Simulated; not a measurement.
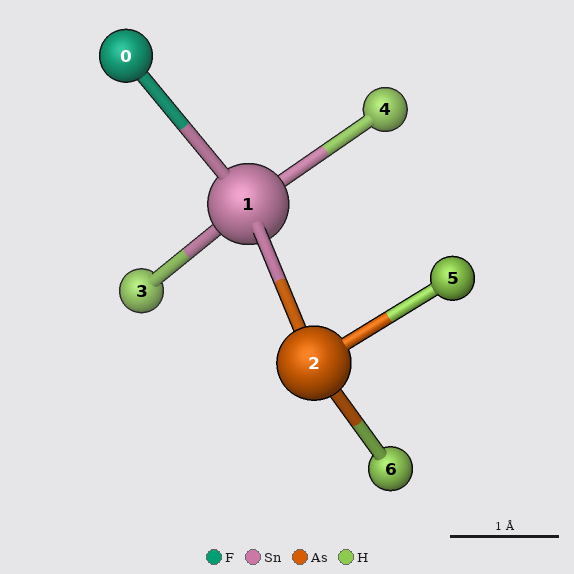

Starting geometry of the run. Atoms are numbered from 0, in the order of the input.

The calculation was set up as follows.

```yaml
crystal:
  periodic: [false, false, false]
  atoms:
    - {symbol: F, position_ang: [-2.369476, -0.090409, 0.350363]}
    - {symbol: Sn, position_ang: [-0.666129, -0.059670, -0.557664]}
    - {symbol: As, position_ang: [1.057335, -0.500453, 1.327047]}
    - {symbol: H, position_ang: [-0.762635, -1.337044, -1.685675]}
    - {symbol: H, position_ang: [-0.631783, 1.479959, -1.292542]}
    - {symbol: H, position_ang: [1.262676, 0.995153, 1.527506]}
    - {symbol: H, position_ang: [2.171212, -0.555635, 0.285165]}
basis:
  gaussian: {orbitals: def2-SVP}
magnetization: {spin_polarized: true, initial_magnetization: 0}
hamiltonian: {xc: {name: revPBE}}
md: {timestep: 0.5 fs, n_steps: 50, ensemble: nvt_nose_hoover, temperature: 1500, initial_velocities: maxwell_boltzmann, seed: 405}
```

It was started with:

```sh
dft run in.yaml --threads 2 --pin off --events-out ev --progress --plain --max-ram 4352MiB
```

Output (its end):

```
mean field -69440.55697910 eV, -2551.8934004819 hartree, gradient 8.6e-5 eV, S^2 0.000000; 0 other end points of the search recorded, 0 dependent functions left out
the calculation of the forces begins
reference -69440.55702722 eV, -2551.8934022501 hartree; 34, 34 occupied and 58, 58 virtual orbitals, 1034 factors
1034 factors; their error is unknown
mean field -69440.55697910 eV, -2551.8934004819 hartree, gradient 8.6e-5 eV, S^2 0.000000; 1 other end points of the search recorded, 0 dependent functions left out
the calculation of the forces begins
reference -69440.55702722 eV, -2551.8934022501 hartree; 34, 34 occupied and 58, 58 virtual orbitals, 1034 factors
md step    50: t =    25.00 fs  T =   831.4 K  F+E_penalty+E_count = -69440.55697910 eV  E_kin = 0.537320 eV  conserved = -69440.03281679 eV  (31 SCF iters)
Total energy: -69440.55702722 eV, -2551.8934022501 hartree
Atom 0 at    -2.565312    -0.081390     0.245854 Å, force     1.127981    -0.040914    -0.548772 eV/Å
Atom 1 at    -0.680808    -0.049678    -0.554260 Å, force    -0.699528    -1.447681    -0.106637 eV/Å
Atom 2 at     1.126148    -0.510443     1.354783 Å, force     0.065306     0.451917    -0.611893 eV/Å
Atom 3 at    -0.426783    -1.518669    -1.736195 Å, force    -0.426319     1.087095     0.849118 eV/Å
Atom 4 at    -0.617023     1.437310    -1.404002 Å, force    -0.028679     0.283476    -0.120343 eV/Å
Atom 5 at     1.432045     1.096962     1.443754 Å, force     0.192033    -1.255839    -0.468474 eV/Å
Atom 6 at     1.956400    -1.037339     0.038235 Å, force    -0.230794     0.921947     1.007001 eV/Å
Dipole moment:     0.580432     0.113491    -0.122946 e Å
```

The calculation finished and met its thresholds.

Run time: the run behind this (7 atoms in its input) took 2.4 min of wall time on 2 threads of Intel Xeon Platinum 8259CL. The host was shared, so the time is rough. The program was a development build.
